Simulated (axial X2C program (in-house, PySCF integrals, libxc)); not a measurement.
## Relativistic diatomic calculation for InB

- system: InB, single determinant with Ω = 1 (not the lowest found). The distance is the PBE0 minimum at charge 0.
- method: expectation values, HF and Kohn-Sham, two-component X2C with atomic mean-field Coulomb and Gaunt terms, In dyall-cv3z, B dyall-v3z (cores contracted) (axial X2C program (in-house, PySCF integrals, libxc))

Input:
```
{"zs": [49, 5], "q": 0, "bas": ["dyall-cv3z", "dyall-v3z"], "r0": 2.27, "levels": ["PBE0", "HF", "LDA", "TPSSh", "BP86"], "nst": 3}
```

The line is the task of a batch: nuclear charges, charge, bases, the levels to run, a first guess of the distance and further settings. This report covers the levels named above. The log is that of the reference distance.

The run was one of a batch that the task file lists, launched with:
```bash
python <driver script> task.json out
```

Output:
```
two-component X2C + atomic mean field  PBE0
basis functions 171  fitting functions 915  grid points 5080
iter        total energy     max residual
   1      -5901.408270464     5.23e+00
   2      -5902.861253924     1.98e-02
   3      -5902.859655081     2.71e-02
   4      -5902.870759154     1.50e-03
   5      -5902.870796544     1.36e-03
   6      -5902.870834296     4.35e-04
   7      -5902.870837052     6.83e-05
   8      -5902.870837234     5.30e-05
   9      -5902.870837297     1.22e-05
  10      -5902.870837307     2.50e-06
  11      -5902.870837307     8.74e-07
converged
one-electron -8236.16055014  Coulomb 2442.89489042  exact exchange -40.57937019  xc functional -124.22817727  nuclear repulsion 58.47921366  atomic mean-field constant -3.27684378
```

Expectation values by level of theory:

```csv
quantity,PBE0,HF,LDA,TPSSh,BP86
effective field for an electron dipole moment (GV/cm),−2.88,−1.91,−3.11,−3.12,−2.93
field gradient at the first nucleus (a.u.),−4.68,−5.29,−4.46,−4.54,−4.40
field gradient at the second nucleus (a.u.),−0.331,−0.327,−0.357,−0.345,−0.350
"A∥/gI, first nucleus (MHz)",294,−15.3,564,312,459
"A∥/gI, second nucleus (MHz)",89.4,91.7,93.7,93.6,90.8
```

Each column comes from one determinant with 2 or more unpaired spinors, which can mix states, in a basis with contracted cores. The levels disagree widely: A∥/gI at the first nucleus runs from −15.3 to 564 MHz. They may not all have settled in the same state, and these values aren't reliable properties of the molecule.

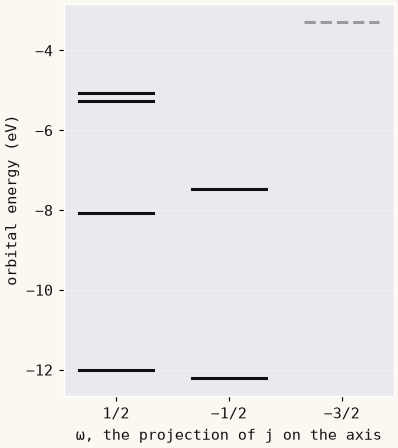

*Orbital energies (PBE0) near the frontier at 2.22 Å, filled (solid) and empty (dashed).*

The highest filled spinor (1/2; 52 % B p, 31 % In p) lies at −5.06 eV, the lowest empty one (−3/2; 57 % B p, 38 % In p) at −3.29 eV.

Results in brief:

- outcome: converged; the levels of theory disagree widely
- hardware: 1 thread of Intel Xeon @ 2.50GHz (Skylake/Cascade Lake), 32 GiB of memory available, shared host
- wall time: 3.6 s
- peak memory: 0.32 GiB
